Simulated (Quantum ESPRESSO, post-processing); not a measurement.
# CsI (caesium chloride type): gap and tunnelling decay against the lattice constant, part 4 of 4

How does squeezing or stretching CsI (caesium chloride type) change its quality as a tunnel barrier?

Quantum ESPRESSO 7.5; plane-wave DFT, PBE, GBRV ultrasoft pseudopotentials.

So far. Step 6 (Ground state, a = 4.595 Å): The run needed 7 iterations to bring the estimated error under 1e-09 Ry.

The structure was built from a prototype and need not be the compound's stable phase.

**10. Ground state, a = 4.871 Å**

Input file a4.scf.in:

```
&control
  prefix = 'a4.scf'
  outdir = './out'
  pseudo_dir = './pseudo'
  calculation = 'scf'
  tprnfor = .true.
/
&system
  ibrav = 0
  nat = 2
  ntyp = 2
  ecutwfc = 40
  ecutrho = 200
  occupations = 'fixed'
  nbnd = 12
/
&electrons
  conv_thr = 1e-09
  mixing_beta = 0.6
  electron_maxstep = 120
/
ATOMIC_SPECIES
  Cs  132.9055  cs_pbe_v1.uspp.F.UPF
  I   126.9045  i_pbe_v1.uspp.F.UPF
CELL_PARAMETERS angstrom
  4.87100000000000 0.00000000000000 0.00000000000000
  0.00000000000000 4.87100000000000 0.00000000000000
  0.00000000000000 0.00000000000000 4.87100000000000
ATOMIC_POSITIONS crystal
  Cs  0.000000000000 0.000000000000 0.000000000000
  I   0.500000000000 0.500000000000 0.500000000000
K_POINTS automatic
  6 6 6 0 0 0
```

The run is started by

```bash
OMP_NUM_THREADS=1 mpirun -n 2 pw.x -nk 2 -in a4.scf.in > a4.scf.out
```

Log:

```text
[banner, memory and clock lines left out]
Program PWSCF v.7.5 starts
[...]
Message from routine setup:
[...]
number of electrons       =        16.00
     number of Kohn-Sham states=           12
     kinetic-energy cutoff     =      40.0000  Ry
     charge density cutoff     =     200.0000  Ry
[...]
number of k points=    20
[...]
Dense  grid:    37385 G-vectors     FFT dimensions: (  45,  45,  45)
[...]
Starting wfcs are   17 randomized atomic wfcs
[...]
estimated scf accuracy    <       0.04241620 Ry
[...]
estimated scf accuracy    <       0.00388611 Ry
[...]
estimated scf accuracy    <       0.00036667 Ry
[...]
estimated scf accuracy    <       0.00000874 Ry
[...]
estimated scf accuracy    <       0.00000035 Ry
[...]
estimated scf accuracy    <       0.00000002 Ry
[...]
highest occupied, lowest unoccupied level (ev):     1.7111    5.0594
!    total energy              =    -128.93968846 Ry
     estimated scf accuracy    <          2.6E-10 Ry
[...]
one-electron contribution =      -9.01421353 Ry
     hartree contribution      =       9.78529118 Ry
     xc contribution           =     -78.66242737 Ry
     ewald contribution        =     -51.04833874 Ry
     convergence has been achieved in   7 iterations
[...]
Total force =     0.000000     Total SCF correction =     0.000000
[...]
```

Elapsed: 6.9 s, on 2 MPI ranks of Intel Xeon Platinum 8559C (Emerald Rapids), shared host; peak memory 0.25 GiB.

Numbers from this step:

- free energy: -1754.3138 eV
- valence top, on the run's zero: 1.711 eV
- conduction bottom, on the run's zero: 5.059 eV
- gap by band count: 3.348 eV

**11. Complex band structure, a = 4.871 Å**

Input file a4.cbs.in:

```
&inputcond
  outdir = './out'
  prefixl = 'a4.scf'
  band_file = 'a4.cbs'
  ikind = 0
  ewind = 4.0
  epsproj = 1e-05
  nz1 = 7
  energy0 = 5.5
  denergy = -0.22
/
3
  0.00000000 0.00000000 1.00000000
  0.50000000 0.00000000 1.00000000
  0.50000000 0.50000000 1.00000000
31
```

The run is started by

```bash
OMP_NUM_THREADS=1 mpirun -n 2 pwcond.x -in a4.cbs.in > a4.cbs.out
```

Log:

```text
[banner, memory and clock lines left out]
Program PWCOND v.7.5 starts
[citation notice left out]

[...]
./out/a4.scf.save/

     IMPORTANT: XC functional enforced from input :
     Exchange-correlation= PBE
                           (   1   4   3   4   0   0   0)
     Any further DFT definition will be discarded
     Please, verify this is what you really want

     Check: negative core charge=   -0.000002
     Reading collected, re-writing distributed wavefunctions

===== INPUT FILE containing the left lead =====

     GEOMETRY:

[...]
---  ie =         30  ik =          3
 Nchannels of the left tip =            3
 Right moving states:
   k1(2pi/a)   k2(2pi/a)   E-Ef (eV)
  -0.4078316  -0.0000000  -0.8800000
  -0.4079112  -0.0000000  -0.8800000
  -0.4520432  -0.0000000  -0.8800000
 Left moving states:
   k1(2pi/a)   k2(2pi/a)   E-Ef (eV)
   0.4078316  -0.0000000  -0.8800000
   0.4079112  -0.0000000  -0.8800000
   0.4520432  -0.0000000  -0.8800000

---  E-Ef =   -1.1000000  k =    0.5000000   0.5000000
---  ie =         31  ik =          3
 Nchannels of the left tip =            0
 Right moving states:
   k1(2pi/a)   k2(2pi/a)   E-Ef (eV)
 Left moving states:
   k1(2pi/a)   k2(2pi/a)   E-Ef (eV)

[...]
```

Wall time 2 min (2 MPI ranks); peak memory 0.18 GiB; 4 min of CPU time.

Numbers from this step:

```
peak of the smallest κ at the zone centre : 0.274 Å⁻¹
peak of the smallest κ at (1/2, 0)        : 0.426 Å⁻¹
peak of the smallest κ at (1/2, 1/2)      : 0.33 Å⁻¹
```

K across = (0, 0) in the cell's reciprocal vectors; values within 0.0025 1/Å of each other count once, columns are sorted by size at each energy, a dash where no further value was kept. The Im kz of the slowest decaying states by energy, zero at the highest filled level of the SCF mesh:

```
energy (eV)  decay 1 (Å⁻¹)  decay 2 (Å⁻¹)  decay 3 (Å⁻¹)
      -1.10          0.673          0.795           1.16
      -0.66          0.653          0.693           1.08
      -0.22          0.377          0.631          0.988
       0.00          0.104          0.483          0.619
       0.44          0.215          0.592          0.825
       0.88          0.257          0.562          0.854
       1.32          0.273           0.53           0.86
       1.54          0.274          0.512          0.859
       1.98          0.265          0.473          0.849
       2.42          0.238          0.429          0.771
       2.86          0.187           0.38          0.684
       3.08          0.143          0.352          0.635
       3.52           0.29          0.523          0.771
       3.96          0.208          0.374          0.738
       4.40          0.702           0.99           1.00
       4.62          0.681          0.963          0.966
       5.06          0.636          0.892          0.908
       5.50          0.151          0.584           0.81
```

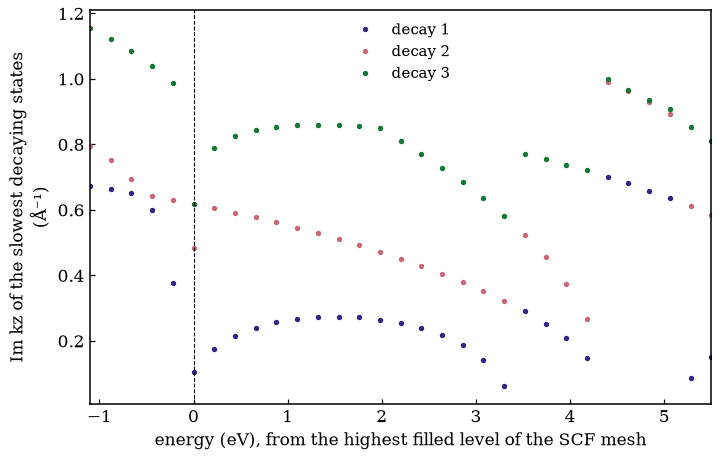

Im kz of the slowest decaying states against energy.

**12. The series side by side**

Energy, gap and decay by lattice constant:

```
a (Å)  energy over the lowest (eV a cell)  gap on the mesh (eV)  slowest κ at mid-gap (1/Å)      at k across  peak of κ at the zone centre (1/Å)
4.319                               0.205                  3.89                       0.251  the zone centre                               0.251
4.457                               0.061                  4.08                       0.258  the zone centre                               0.259
4.595                               0.001                  3.83                       0.264  the zone centre                               0.265
4.733                               0.000                  3.57                       0.269  the zone centre                               0.269
4.871                               0.041                  3.35                       0.273  the zone centre                               0.274
```

**13. By hand**

Through 10 Å of barrier T ∝ exp(−2κd) is exp(−20 × 0.251) = 0.0066 at a = 4.319 Å and exp(−20 × 0.273) = 0.0043 at 4.871 Å, interfaces aside.

**14. What came out**

```json
{
 "lattice constant of least energy": "4.664 Å",
 "at a = 4.319 Å: gap, slowest decay at mid-gap": "3.89 eV, 0.251 1/Å",
 "at a = 4.457 Å: gap, slowest decay at mid-gap": "4.08 eV, 0.258 1/Å",
 "at a = 4.595 Å: gap, slowest decay at mid-gap": "3.83 eV, 0.264 1/Å",
 "at a = 4.733 Å: gap, slowest decay at mid-gap": "3.57 eV, 0.269 1/Å",
 "at a = 4.871 Å: gap, slowest decay at mid-gap": "3.35 eV, 0.273 1/Å"
}
```

**Reading.** At a = 4.595 Å, the point nearest the energy minimum, the gap is 3.83 eV and the slowest state decays with κ = 0.264 1/Å at mid-gap (PBE, GBRV ultrasoft). A third-order Birch-Murnaghan fit puts the least energy at a = 4.664 Å. As the lattice grows from 4.32 to 4.87 Å the gap changes direction (3.89 to 3.35 eV) and the slowest decay at mid-gap rises (0.251 to 0.273 1/Å). Of the three points across the current, the slowest decay belongs to the zone centre throughout. In a two-band model κ at mid-gap is 0.5123 √(m* E_g/4) with m* in electron masses; the values here ask for m* of 0.25 to 0.34, while κ/E_g runs from 0.063 to 0.081 1/(Å eV). κ at mid-gap is interpolated between grid points. Where the gap is indirect this mass is a fitting number, not a band mass. The structure type is imposed. Only three points across the current were solved, and the gap is that of the SCF mesh. A semilocal gap is too small, and so are decay constants deep inside it. Spin-orbit coupling is left out; depending on the atoms that carry the levels of interest, it can split and shift them by tens to hundreds of meV.

[Logs are printed without paths, hosts, clocks, repeated set-up lines and the standing remarks that a program may print on its own settings, such as how far it seeks lower states.]

[Hosts, paths, dates, database ids (printed as entryN), source tags and the programs' standing remarks are cut or masked in the printed files.]

[Maps of the electrostatic potential energy from the unnamed code leave out the sawtooth potential of an applied field or a dipole correction, so their vacuum need not be flat; planar profiles and work functions include it.]
